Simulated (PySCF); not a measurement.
## NMR shielding calculation of C$_{6}$H$_{8}$O$_{4}$

The run: NMR shielding calculation of C$_{6}$H$_{8}$O$_{4}$. Method and program: GIAO mPW1PW91/pcSseg-1 NMR shielding, non-relativistic, IEF-PCM dimethylsulfoxide (PySCF 2.14.0).

The geometry comes from this level: GFN2-xTB. Figures and captions count atoms from 1; the log counts them from 0 in places.

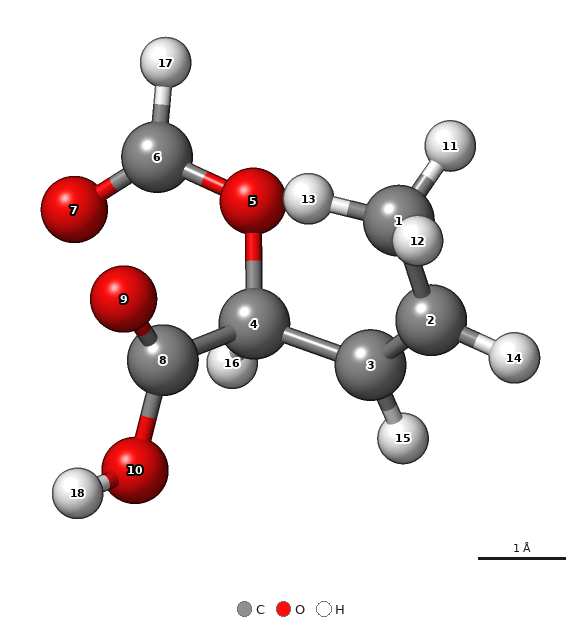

The structure as given in the input (ball-and-stick view, seen at a tilt; atoms are numbered from 1 in the order of the input). Bond lengths as drawn: C–C 1.33 to 1.53 Å, C–H 1.08 to 1.10 Å, C–O 1.20 to 1.43 Å and H–O 0.97 Å.

### Results in brief

- outcome: converged
- total energy: −534.174358 hartree
- HOMO: −7.52 eV
- LUMO: −0.40 eV
- dipole moment: 3.21 D
- isotropic shielding, C: 8.7 to 167.5 ppm
- isotropic shielding, O: −90.1 to 129.2 ppm
- isotropic shielding, H: 23.3 to 30.0 ppm
- hardware: 1 CPU thread, shared host
- wall time: 30 s
- peak memory: 1.1 GiB

### Input file
```
{"job": {"xc": "mPW1PW91", "basis": "pcSseg-1", "solvent": "dimethylsulfoxide", "kind": "nmr", "pop": false}, "charge": 0, "multiplicity": 1}
C      2.105999    -0.250101     0.641751
C      1.713104    -0.561667    -0.759538
C      0.531362    -0.356677    -1.324297
C     -0.673550     0.242626    -0.646219
O     -0.314938     1.417696     0.083937
C     -1.319081     2.065242     0.647667
O     -2.478313     1.785750     0.566295
C     -1.276432    -0.789233     0.310194
O     -1.090117    -0.815875     1.492893
O     -2.004852    -1.683738    -0.351757
H      2.760093     0.621719     0.651523
H      2.664566    -1.085600     1.060838
H      1.245425    -0.045385     1.268902
H      2.497927    -0.985459    -1.373861
H      0.365103    -0.637914    -2.353184
H     -1.441373     0.496988    -1.386572
H     -0.917865     2.929665     1.201015
H     -2.375819    -2.341720     0.258755
```

The first line tells a small driver script what to run in PySCF; the rest is the geometry in Å.

Command:
```bash
OMP_NUM_THREADS=1 python <driver script> task.json out
```

### Log
```
coarse grid: 15824 points
cycle   1  E = -533.7903867452  dE =  1.868e+00  |g| = 1.242e+00  |ddm| = 3.859e+00
cycle   2  E = -533.2762710121  dE =  5.141e-01  |g| = 2.090e+00  |ddm| = 1.976e+00
cycle   3  E = -534.0552077855  dE = -7.789e-01  |g| = 2.781e-01  |ddm| = 1.397e+00
cycle   4  E = -534.0682137089  dE = -1.301e-02  |g| = 1.001e-01  |ddm| = 2.176e-01
cycle   5  E = -534.0698083808  dE = -1.595e-03  |g| = 2.165e-02  |ddm| = 5.896e-02
cycle   6  E = -534.0699077944  dE = -9.941e-05  |g| = 5.387e-03  |ddm| = 1.871e-02
cycle   7  E = -534.0699125970  dE = -4.803e-06  |g| = 2.331e-03  |ddm| = 4.365e-03
final grid: 155056 points
cycle   8  E = -534.1743339915  dE = -3.792e-05  |g| = 1.159e-02  |ddm| = 3.319e-02
cycle   9  E = -534.1742940769  dE =  3.991e-05  |g| = 1.902e-02  |ddm| = 1.828e-02
cycle  10  E = -534.1743575764  dE = -6.350e-05  |g| = 1.963e-03  |ddm| = 1.142e-02
cycle  11  E = -534.1743582996  dE = -7.232e-07  |g| = 3.117e-04  |ddm| = 1.296e-03
cycle  12  E = -534.1743583116  dE = -1.196e-08  |g| = 1.543e-04  |ddm| = 2.805e-04
cycle  13  E = -534.1743583167  dE = -5.176e-09  |g| = 2.007e-05  |ddm| = 1.139e-04
cycle  14  E = -534.1743583168  dE = -4.957e-11  |g| = 1.296e-05  |ddm| = 2.158e-05
```

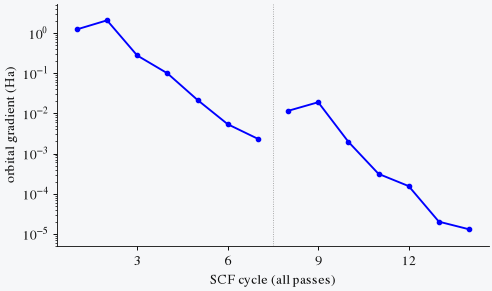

Convergence of the self-consistent field: orbital gradient against the SCF cycle. The dotted line marks the change from a coarse to the final integration grid. The first 7 cycles use a coarse grid, the final grid takes over at cycle 8, and the field converges after 14 cycles in all.

```
converged SCF energy = -534.1743583168

GIAO shielding tensors (ppm)
atom      isotropic    diamagn.    paramagn.     s11        s22        s33       span
  0 C      167.462     250.456     -82.994    152.786    170.293    179.307     26.521
  1 C       35.946     256.085    -220.140    -84.884     31.206    161.515    246.399
  2 C       61.147     252.770    -191.623    -45.325     79.165    149.599    194.924
  3 C      112.391     250.105    -137.714     96.126    103.752    137.296     41.171
  4 O      102.705     401.087    -298.383    -78.586    187.171    199.529    278.114
  5 C       16.697     245.747    -229.050    -82.271     53.469     78.895    161.166
  6 O      -90.086     403.561    -493.646   -361.928   -211.837    303.508    665.437
  7 C        8.651     254.297    -245.646    -89.495     40.740     74.709    164.205
  8 O      -56.757     405.520    -462.277   -263.373   -198.992    292.094    555.467
  9 O      129.157     393.371    -264.213    -23.614    175.299    235.787    259.400
 10 H       29.715      29.180       0.535     26.278     26.963     35.903      9.626
 11 H       30.008      28.974       1.034     26.421     27.284     36.319      9.898
 12 H       28.955      33.290      -4.335     23.709     29.258     33.898     10.189
 13 H       25.081      29.831      -4.750     23.034     24.676     27.534      4.500
 14 H       25.564      31.096      -5.532     22.778     26.306     27.609      4.832
 15 H       25.998      31.979      -5.981     23.057     25.143     29.796      6.739
 16 H       23.347      26.215      -2.868     18.847     23.582     27.611      8.763
 17 H       24.411      29.589      -5.179     19.016     20.795     33.421     14.405
```

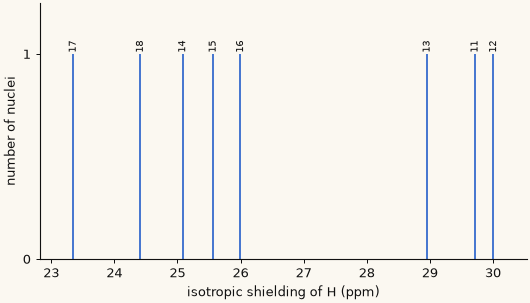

Isotropic shieldings of the hydrogen nuclei in this fixed geometry, labelled by atom number; shielding grows to the right, so chemical shift grows to the left. The least shielded is H17 (23.3 ppm), the most shielded H12 (30.0 ppm).

Hardware used: one thread of Arm Neoverse V2. The machine was shared with other jobs.
